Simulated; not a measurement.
# Calculations on C2H6FNSi

**1. Relaxation**

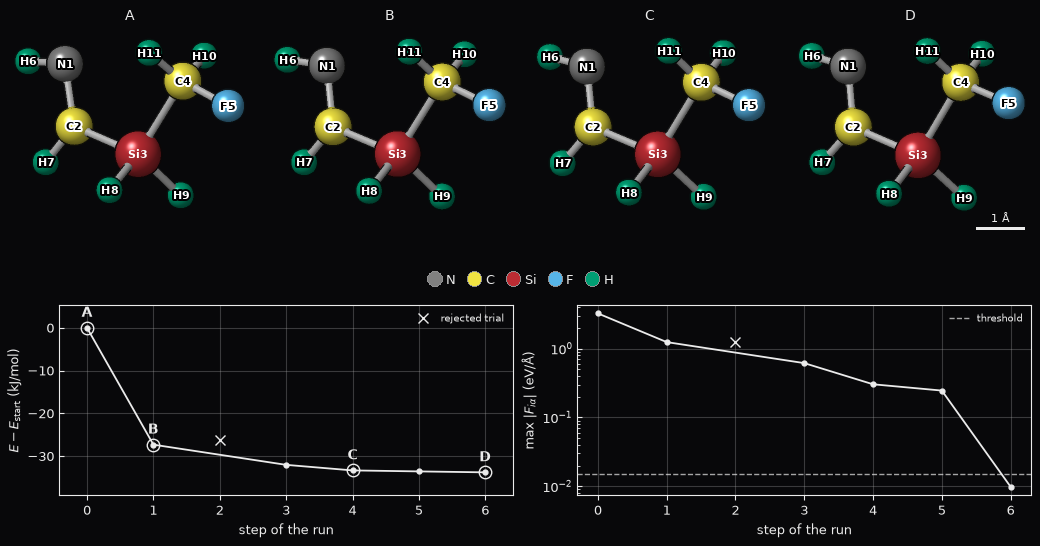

Frames of a relaxation of C2H6FNSi, marked on the history of the run. A ball-and-stick model, seen from a free direction.

The run was meant to prepare an end point of a later path (torsion) calculation, from a guessed geometry; whether the relaxed structure still is that end point isn't judged here.

The calculation used RKS PBE-D4/6-31G*. Settings: no spin polarisation; force threshold 0.015 eV/Å; at most 40 steps.

**What happens along the run?**

After 5 accepted moves (6 points after the start) the energy has fallen by 33.8 kJ/mol. The largest force component goes from 3.2 to 0.0098 eV/Å. The line search rejected the trial step at point 2 of the run, counted from 0. The largest move after the best rigid fit is that of H6, 0.16 Å. Largest moves by element: H 0.16 Å, N 0.09 Å, F 0.06 Å, C 0.05 Å, Si 0.03 Å. Among the contacts that change: C4–H10 1.026 → 1.106 Å, Si3–H8 1.428 → 1.502 Å, N1–C2 1.344 → 1.291 Å, Si3–H9 1.449 → 1.501 Å. Among the angles between lasting bonds that change: H10–C4–H11 113.2° → 107.2°, C2–N1–H6 105.0° → 110.8°, N1–C2–Si3 120.0° → 116.6°. The run took 25 s on 1 thread of Intel(R) Xeon(R) Processor @ 2.70GHz, with other jobs on the host, peak memory 0.16 GiB. From step 0 to 1: H7 moves most (0.07 Å), energy −27.3 kJ/mol. From step 1 to 4: H6 moves most (0.08 Å), energy −6.02 kJ/mol. From step 4 to 6: H6 moves most (0.06 Å), energy −0.45 kJ/mol.

**2. Relaxation**

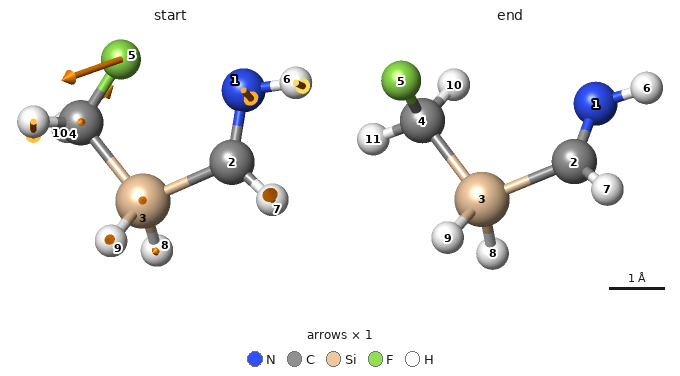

The structure of C2H6FNSi before (left) and after (right) a relaxation, at one scale. The orange arrows give the displacements, at their true length.

The picture is a ball-and-stick view, seen at a tilt.

The run was meant to prepare an end point of a later path (torsion) calculation, from a guessed geometry; whether the relaxed structure still is that end point isn't judged here.

Computed with an electronic-structure code, RKS PBE-D4/6-31G*.

The input:
```yaml
crystal:
  periodic: [false, false, false]
  atoms:
    - { symbol: "N", position_ang: [0.7519, 0.9475, 1.6468] }
    - { symbol: C, position_ang: [-0.4366, 1.001, 1.0218] }
    - { symbol: Si, position_ang: [-0.755, -0.0741, -0.4981] }
    - { symbol: C, position_ang: [0.844, -1.0623, -0.9097] }
    - { symbol: F, position_ang: [1.78223, -0.65316, 0.04755] }
    - { symbol: H, position_ang: [0.6808, 1.6576, 2.4317] }
    - { symbol: H, position_ang: [-1.2396, 1.6435, 1.3626] }
    - { symbol: H, position_ang: [-1.8549, -0.9444, -0.23] }
    - { symbol: H, position_ang: [-1.1138, 0.8108, -1.5876] }
    - { symbol: H, position_ang: [0.68904, -2.07579, -0.86311] }
    - { symbol: H, position_ang: [1.20953, -0.72401, -1.89047] }
basis:
  gaussian: { orbitals: "6-31G*" }
hamiltonian:
  xc: pbe
  dispersion: d4
relax:
  f_tol: 0.015
  max_steps: 40
```

Command:
```bash
dft run input.yaml --threads 1 --pin off --max-ram 2048MiB --backend cpu --events-out ev --progress --plain --runs-dir out
```

**What changed between the two?**

The atom that moves furthest after the best rigid fit is F5 (1.53 Å). By element the largest moves are F 1.53 Å, H 1.23 Å, N 0.64 Å, Si 0.12 Å, C 0.11 Å. Near-neighbour distances that change, for instance: C4–H10 1.026 → 1.106 Å, Si3–H8 1.428 → 1.506 Å, N1–C2 1.344 → 1.289 Å, Si3–H9 1.449 → 1.501 Å. Bond angles that change, for instance: C2–N1–H6 105.0° → 110.7°, H10–C4–H11 113.2° → 108.4°, Si3–C4–H11 108.0° → 112.5°. Among other motions, groups turn about Si3–C4 by about 75°, C2–Si3 by about 30°. The energy falls by 68.1 kJ/mol in 22 accepted moves (24 points after the start). The largest force component goes from 3.7 to 0.014 eV/Å. The line search rejected the trial steps at points 2, 13 of the run, counted from 0.

**3. Path**

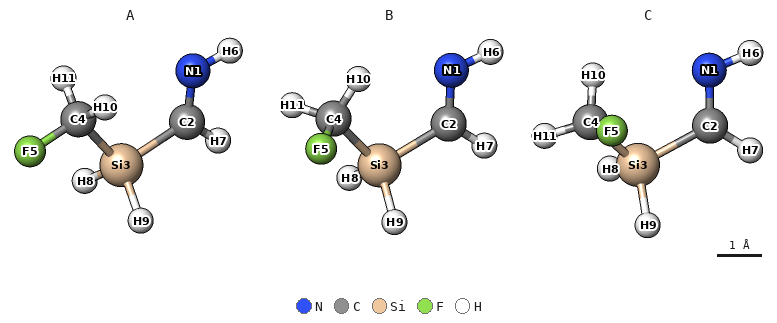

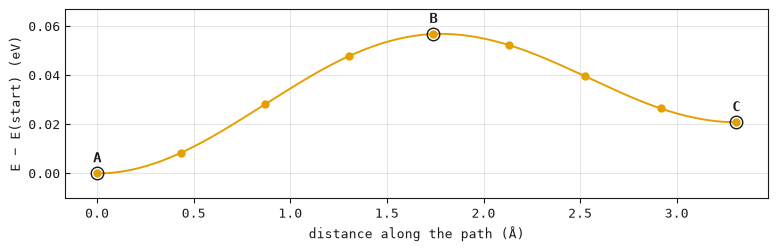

A search for the minimum-energy path of C$_{2}$H$_{6}$FNSi by the nudged elastic band. Images are numbered from 0 (start) to 8 (end). Frames A to C are images 0, 4, 8. Style: ball-and-stick. Shown at a tilt.

These are results of an electronic-structure code, RKS PBE-D4/6-31G*, not measurements. Set-up: 7 movable images; climbing image; force threshold 0.03 eV/Å; iteration limit 60; starting path by image-dependent pair potential.

**What happens along the path, and what is the barrier?**

Forward barrier 0.057 eV, backward barrier 0.036 eV, with image 4 at the top; the reaction energy is +0.021 eV. The motion is a rotation about the Si3–C4 bond by about 105°, with a turn of about 30° about C2–Si3. No bond forms or breaks between the ends. Bond angles that change up to the highest image, for instance: Si3–C4–H10 111.3° → 108.1°, C2–Si3–H8 110.0° → 107.7°. The band is converged. At the top, the vibrational analysis gives one imaginary mode (74i cm⁻¹), as a transition state must have.
